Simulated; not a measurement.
# InH2 (SMILES [InH2]): UCAM-B3LYP/STO-3G

What is the electronic atomisation energy of InH2 at UCAM-B3LYP/STO-3G? 

The calculation is run with an electronic-structure code.

22 further runs of the same task are left out: 22 set aside as unsound or not needed.

## (1) Starting point

InH2: 3 atoms, total charge 0, spin state doublet. SMILES: `[InH2]`. Geometry: relaxed at PBE0-D4/def2-TZVP.

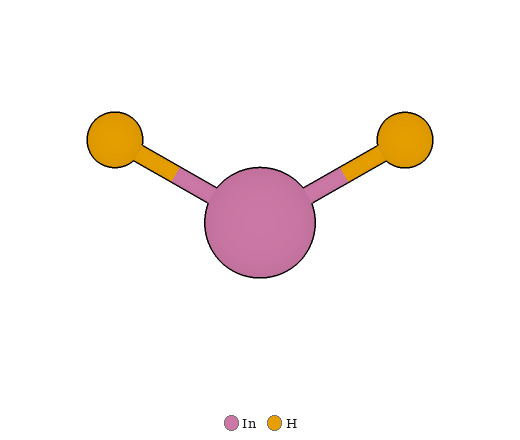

The structure, seen from a chosen angle (indium pink, hydrogen amber).

## (2) The energy at UCAM-B3LYP/STO-3G

in.yaml reads:

```yaml
crystal:
  periodic: [false, false, false]
  atoms:
    - {symbol: In, position_ang: [0.384600, -0.425400, 0.149800]}
    - {symbol: H, position_ang: [0.691300, 1.265400, 0.521600]}
    - {symbol: H, position_ang: [-1.086900, -0.904800, -0.684700]}
basis:
  gaussian: {orbitals: STO-3G}
magnetization: {spin_polarized: true, initial_magnetization: 1}
hamiltonian: {xc: {name: CAM-B3LYP}}
accuracy: high
```

Run with:

```
$ dft run in.yaml --threads 1 --pin off --max-ram 2610MiB --events-out events.jsonl --progress --plain --runs-dir runs
```

What it wrote:

```text
Warning: RAYON_NUM_THREADS=1 ignored (pool sized by the plan → 1); use --threads N
Functional definition: CAM-B3LYP
  name "CAM-B3LYP"
  parameter alpha = 0.19
  parameter beta = 0.46
  parameter omega = 0.33/bohr
  parameter ac = 0.81
  exchange = (1 - alpha - beta)*b88_x + beta*b88_x_sr(omega) + alpha*exact_x + beta*exact_x_lr(omega)
  correlation = (1 - ac)*vwn5_c + ac*lyp_c
499 factors; integrals over basis functions are off by at most 4.0e-9 eV
102 factors; integrals over basis functions are off by at most 7.5e-10 eV
mean field evaluation 1: about -154727.0352 eV, gradient 5.9e0 eV
mean field evaluation 2: about -154727.5192 eV, gradient 1.8e0 eV
mean field evaluation 4: about -154727.5768 eV, gradient 1.6e-1 eV
mean field evaluation 8: about -154727.5473 eV, gradient 3.3e-3 eV
mean field evaluation 16: about -154727.5473 eV, gradient 2.2e-7 eV
mean field -154727.54727532 eV, -5686.1324842697 hartree, gradient 7.0e-8 eV, S^2 0.750677; 0 other end points of the search recorded, 0 dependent functions left out
reference -154727.54728717 eV, -5686.1324847052 hartree; 26, 25 occupied and 3, 4 virtual orbitals, 499 factors
Total energy: -154727.54728717 eV, -5686.1324847052 hartree
```

Run time: 2.1 s. Hardware: 1 thread of Arm Neoverse V2, shared host; peak memory 0.14 GiB.

## (3) The H atom at the same level

job.yaml reads:

```yaml
crystal:
  periodic: [false, false, false]
  atoms:
    - {symbol: H, position_ang: [0.000000, 0.000000, 0.000000]}
basis:
  gaussian: {orbitals: STO-3G}
magnetization: {spin_polarized: true, initial_magnetization: 1}
hamiltonian: {xc: {name: CAM-B3LYP}}
accuracy: high
```

Run the same way, it converges to -0.46260 Eh (log not shown).

## (4) The In atom

input.yaml reads:

```yaml
crystal:
  periodic: [false, false, false]
  atoms:
    - symbol: In
      position_ang: [0.000000, 0.000000, 0.000000]
basis:
  gaussian:
    orbitals: STO-3G
accuracy: high
total_charge: 0
magnetization:
  spin_polarized: true
  initial_magnetization: 1
hamiltonian:
  xc: {name: CAM-B3LYP}
```

Run with:

```
$ dft run input.yaml --threads 1 --pin off --max-ram 2610MiB --events-out events.jsonl --progress --plain --runs-dir runs
```

What it wrote, cut to the lines that bear on the results:

```text
Warning: RAYON_NUM_THREADS=1 ignored (pool sized by the plan → 1); use --threads N
[... 8 set-up lines as earlier in the session ...]
251 factors; integrals over basis functions are off by at most 4.7e-9 eV
55 factors; integrals over basis functions are off by at most 7.5e-10 eV
mean field evaluation 1: about -154693.8480 eV, gradient 2.3e-1 eV
mean field evaluation 2: about -154693.8482 eV, gradient 1.5e-2 eV
mean field evaluation 4: about -154693.8517 eV, gradient 3.9e-4 eV
mean field evaluation 8: about -154693.8517 eV, gradient 3.6e-7 eV
mean field -154693.85174648 eV, -5684.8941964244 hartree, gradient 6.8e-9 eV, S^2 0.750000; 0 other end points of the search recorded, 0 dependent functions left out
reference -154693.85175689 eV, -5684.8941968068 hartree; 25, 24 occupied and 2, 3 virtual orbitals, 251 factors
Total energy: -154693.85175689 eV, -5684.8941968068 hartree
```

Run time: 1.3 s. Hardware: 1 thread of Arm Neoverse V2, shared host; peak memory 0.1 GiB.

## (5) Summary of results

Level: UCAM-B3LYP/STO-3G.

| quantity | value |
| --- | --- |
| molecule: total energy | -5686.13248 Eh |
| molecule: ⟨S²⟩ | 0.751 |
| H atom: total energy | -0.46260 Eh |
| H atom: ⟨S²⟩ | 0.750 |
| In atom: total energy | -5684.89420 Eh |
| In atom: ⟨S²⟩ | 0.750 |
| electronic atomisation energy | 8.520 eV |

**Reading.** Taking the molecule apart into free atoms costs 8.52 eV (196 kcal/mol), before zero-point energy and without spin-orbit coupling. In a minimal basis such a difference can be off by several eV, whatever the method. Relativity is left out (molecule) although the molecule holds a heavy atom. Relativity is left out (In atom) although the molecule holds a heavy atom.
